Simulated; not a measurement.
## Run report: LaN, single-point calculation

The run: single-point calculation of LaN (slab, 2 atoms in the cell). Method and program: DFT, PBE, dispersion d3bj, plane waves, PAW, no spin polarisation.

Figures and captions count atoms from 1; the log counts them from 0 in places.

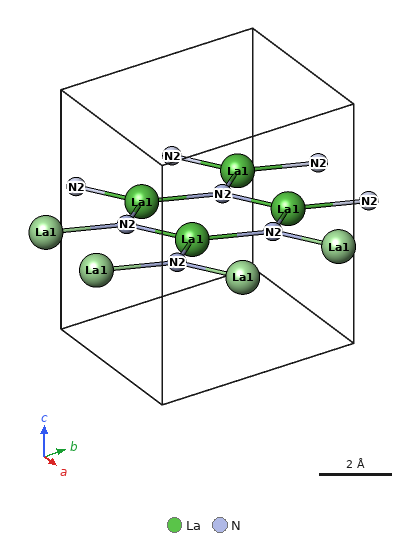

Fig. 1: The structure (ball-and-stick view of the 2 × 2 repeat of the cell, with the vacuum cut short, seen slightly off an axis; neighbours outside the cell are drawn fainter; atoms are numbered from 1 in the order of the input). Near neighbours in the crystal (not all of them lie inside the picture): La has 3 N at 2.42 Å; N has 3 La at 2.42 Å.

Key numbers

- outcome: converged
- electrons treated: 16
- free energy: −6635.4767 eV
- Fermi energy: −2.175 eV
- gap on the k-point mesh: 0.12 eV
- largest force (length of the vector): 0.004 eV/Å
- hardware: 2 threads of Arm Neoverse V1, 24 GiB of memory available, shared host
- wall time: 9.2 s (CPU time 18 s)
- peak memory: 0.58 GiB

Remarks

Settings chosen away from the usual ones: kpoints.mp_grid.grid set to [15, 15, 1] (from [12, 12, 1]); scf.mixing.algorithm set to anderson; scf.mixing.beta set to 0.2; scf.mixing.ndim set to 16.

Input file
```yaml
crystal:
  lattice:
    - [4.185846164, 0.0, 0.0]
    - [-2.092923082, 3.6250491144, 0.0]
    - [0.0, 0.0, 28.0]
  atoms:
    - { symbol: La, position: [0.3333333333, 0.6666666667, 0.4999639592] }
    - { symbol: "N", position: [0.6666666667, 0.3333333333, 0.5000360408] }
  periodic: [true, true, false]
basis:
  ecutwfc: 420
kpoints:
  mp_grid: { grid: [15, 15, 1] }
hamiltonian:
  xc: pbe
  dispersion: d3bj
scf:
  occupations: { method: gaussian, width: 0.1 }
  mixing: { algorithm: anderson, beta: 0.2, ndim: 16 }
output:
  forces: true
  eigenvalues: true
  stress: true
```

Command:
```bash
dft run input.yaml --threads 2 --pin off --max-ram 5632MiB --backend cpu --events-out ev --progress --plain --runs-dir out
```

The program's output
```
Engine: dft, aarch64-unknown-linux-gnu
Pseudopotentials: kind: paw
Pseudopotential: La, paw, valence charge 11, recommended cutoff 420 eV (normal), La.paw
Pseudopotential: N, paw, valence charge 5, recommended cutoff 420 eV (normal), N.paw
Functional definition: PBE
  parameter kappa = 0.804
  parameter beta = 0.06672455060314922
  exchange = pbe_x(kappa = kappa, mu = beta*pi^2/3)
  correlation = pbe_c(beta = beta)
Crystal: 2 atoms, lattice volume = 424.869 Å³
Basis set: ecut = 420 eV, 8199 PW (Γ), exchange–correlation on 60×60×384 points (8 copies of the dense FFT grid, shifted against one another)
Bands: 12, of which v1, the nominal top of the filled ones, is band 8 counted from 1 (7 counted from 0)
Symmetry: 6 space group operations
Space group: P3m1 (ITA 156), of the structure as read, at distance tolerance 7.5e-5 Å
k-points: 27 of 225 (time reversal used)
Non-local potential: La, projectors of the file, l = 0: 3, l = 1: 2, l = 2: 2, l = 3: 3
Non-local potential: N, projectors of the file, l = 0: 2, l = 1: 2, l = 2: 1
PAW form: soft (Blöchl's): semilocal exchange-correlation on the pseudo side does not see the compensation charge
PAW one-centre angular grid: La, 590 points (default); XC on 64 Gauss nodes
PAW one-centre angular grid: N, 110 points (default); XC on 64 Gauss nodes
Initial density: superposition of atomic densities (neutral atoms: chi_scale 0, normalization atom), corrected by the library's trained network
Initial wavefunctions: pseudopotential atomic-orbital guess
Functional: x = pbe(κ = 0.804, μ = 0.2195149727645171), c = pbe(β = 0.06672455060314922)
SCF iter   1: F=—  HF=-6635.486121 eV  |F-HF|=—  |Δ(HF+E_count)|=         —  Δρ=3.70e-3  dr2=1.10e-1  ethr=1.77e-3  ⟨swp⟩=7.0  Hψ=2318  notcnv=0
preconditioner: auto → none  [insulator: Δε(μ)=0.344 eV  Ē_g=5.592 eV  σ=0.100 eV  W_gap=0.98  n_scr=14 (ndim 16)  ℏωp=4.9 eV  f_vac=0.805  D(μ)=0.01/eV (n_scr^D=0)  ε∞_Penn≈1.8]
SCF iter   2: F=—  HF=-6635.470017 eV  |F-HF|=—  |Δ(HF+E_count)|=   1.61e-2  Δρ=1.30e-3  dr2=7.61e-3  ethr=6.87e-4  ⟨swp⟩=2.0  Hψ=694  notcnv=0  κ⁻¹=1.0e0(r=1)
preconditioner: auto → LDOS  [insulator: Δε(μ)=0.145 eV  Ē_g=5.625 eV  σ=0.100 eV  W_gap=0.69  n_scr=14 (ndim 16)  ℏωp=5.0 eV  f_vac=0.808  D(μ)=0.21/eV (n_scr^D=2)  ε∞_Penn≈1.8  β=0.2 kept]
SCF iter   3: F=—  HF=-6635.472070 eV  |F-HF|=—  |Δ(HF+E_count)|=   2.05e-3  Δρ=1.03e-3  dr2=5.04e-3  ethr=4.75e-5  ⟨swp⟩=2.1  Hψ=450  notcnv=0  κ⁻¹=2.7e-3(r=2)
SCF iter   4: F=—  HF=-6635.476743 eV  |F-HF|=—  |Δ(HF+E_count)|=   4.67e-3  Δρ=3.64e-4  dr2=4.10e-4  ethr=3.15e-5  ⟨swp⟩=3.4  Hψ=657  notcnv=0  κ⁻¹=1.1e-5(r=3)
SCF iter   5: F=—  HF=-6635.476672 eV  |F-HF|=—  |Δ(HF+E_count)|=   7.11e-5  Δρ=2.48e-4  dr2=1.80e-4  ethr=2.56e-6  ⟨swp⟩=2.1  Hψ=469  notcnv=0  κ⁻¹=8.1e-6(r=4)
SCF iter   6: F=—  HF=-6635.476701 eV  |F-HF|=—  |Δ(HF+E_count)|=   2.94e-5  Δρ=4.93e-5  dr2=1.56e-5  ethr=1.12e-6  ⟨swp⟩=2.3  Hψ=573  notcnv=0  κ⁻¹=3.9e-7(r=5)
SCF iter   7: F=—  HF=-6635.476653 eV  |F-HF|=—  |Δ(HF+E_count)|=   4.78e-5  Δρ=4.93e-5  dr2=8.17e-6  ethr=9.78e-8  ⟨swp⟩=3.3  Hψ=592  notcnv=0  κ⁻¹=2.7e-7(r=6)
SCF iter   8: F=—  HF=-6635.476655 eV  |F-HF|=—  |Δ(HF+E_count)|=   1.65e-6  Δρ=1.35e-5  dr2=9.16e-7  ethr=5.11e-8  ⟨swp⟩=2.9  Hψ=539  notcnv=0  κ⁻¹=2.2e-8(r=7)
SCF iter   9: F=—  HF=-6635.476655 eV  |F-HF|=—  |Δ(HF+E_count)|=   3.05e-8  Δρ=7.16e-6  dr2=2.61e-7  ethr=5.72e-9  ⟨swp⟩=2.8  Hψ=510  notcnv=0  κ⁻¹=1.2e-8(r=8)
SCF iter  10: F=-6635.476655 eV  HF=-6635.476655 eV  |F-HF|=4.06e-8  |Δ(HF+E_count)|=   1.38e-7  Δρ=4.07e-6  dr2=9.13e-8  ethr=6.25e-10  ⟨swp⟩=12.7  Hψ=2275  notcnv=0
SCF 1 converged in 10 iterations: F = -6635.476655 eV  dr2 = 9.13e-8
  greatest PAW one-centre occupation: 0.970 electrons in one spin orbital (limit 2), on the La atom at site 0 (counted from 0), in its partial waves of l = 0
```

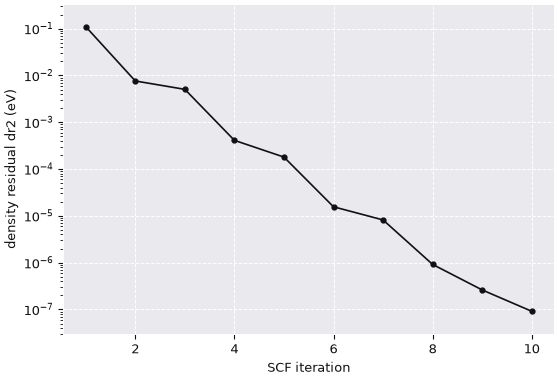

Fig. 2: Convergence of the self-consistent field: density residual dr2 against the SCF iteration. The residual falls at every step.

```
SCF converged after 10 iterations
Stability not checked: this state was not tested for a lower state beside it, because the mixer in use, unlike msr1, does not test its closes by its own steps (another_mixer; see scf.mixing.algorithm and scf.lower_state_search)
Free energy (F): -6635.476655 eV
Harris-Foulkes:  -6635.476655 eV  (|F-HF|=4.06e-8)
Internal energy: -6635.475259 eV  (E = F + TS)
E sigma→0 (E₀):  -6635.475957 eV
Entropy (-TS):   -0.001396 eV (-0.698 meV/atom)
Fermi energy:    -2.174643 eV
--- Per-component energies (eV) ---
  E_band       = -227.425230
  E_kinetic    = 317.450931
  E_local      = -10309.429662  (includes V_loc(G=0)·N_el)
  E_nonlocal   = 142.805622
  E_hartree    = 4963.177087
  E_xc         = -197.723056
  E_vxc        = -221.482904  (∫ρ·V_xc dr)
  E_paw        = -5544.158685  (= ΣΔE_a)
  E_vpaw       = -83.131247  (= ΣTr[D̂ρ^β])
  E_aug_tail   = 0.000089  (compensation charges beyond the density's cutoff)
  E_ewald      = 3992.580710
  E_disp       = -0.178296  (pairwise vdW)
  E_smearing   = -0.001396  (= −TS)
  E_closure    = 0.000000  (closes the sum)
  Σ components = -6635.476655   (vs F -6635.476655, Δ=0.00e0)
--- Forces (eV/Å), atoms counted from 1 ---
  atom   1  La    -0.00000000     0.00000000     0.00381777
  atom   2  N      0.00000000    -0.00000000    -0.00388385
  max |Σ_I F_I| component: 6.61e-5 eV/Å
--- 2D stress c σ (N/m, compression-positive) ---
       -3.591405       0.000000       0.000000
        0.000000      -3.591405       0.000000
        0.000000       0.000000       0.000000
  P = ½ c Tr σ = -3.5914 N/m
--- Band table (eV; the first three rows and the last of 27) ---
  k-point 0: bands = ["-34.3396", "-18.4175", "-17.8293", "-17.8293", "-14.1825", "-4.4569", "-4.4569", "-3.3746", "-2.1225", "-0.6664 (-0.6670°)", "-0.2160", "0.1132"]
  k-point 1: bands = ["-34.3375", "-18.4145", "-17.8924", "-17.8362", "-14.1084", "-4.4721", "-4.4008", "-3.4070", "-2.0666", "-0.6273 (-0.6279°)", "-0.1608", "0.1586"]
  k-point 2: bands = ["-34.3313", "-18.4059", "-18.0585", "-17.8557", "-13.9127", "-4.4942", "-4.2380", "-3.4962", "-1.9102", "-0.5124 (-0.5128°)", "-0.0254", "0.2931"]
  k-point 26: bands = ["-34.2821", "-18.8853", "-18.3376", "-18.1994", "-12.6665", "-4.0101", "-3.9454", "-2.2398", "-0.7306", "-0.4687", "0.0447", "0.3968"]
  ° read free of the cell's end (the report's vacuum.weakly_bound_levels)
```
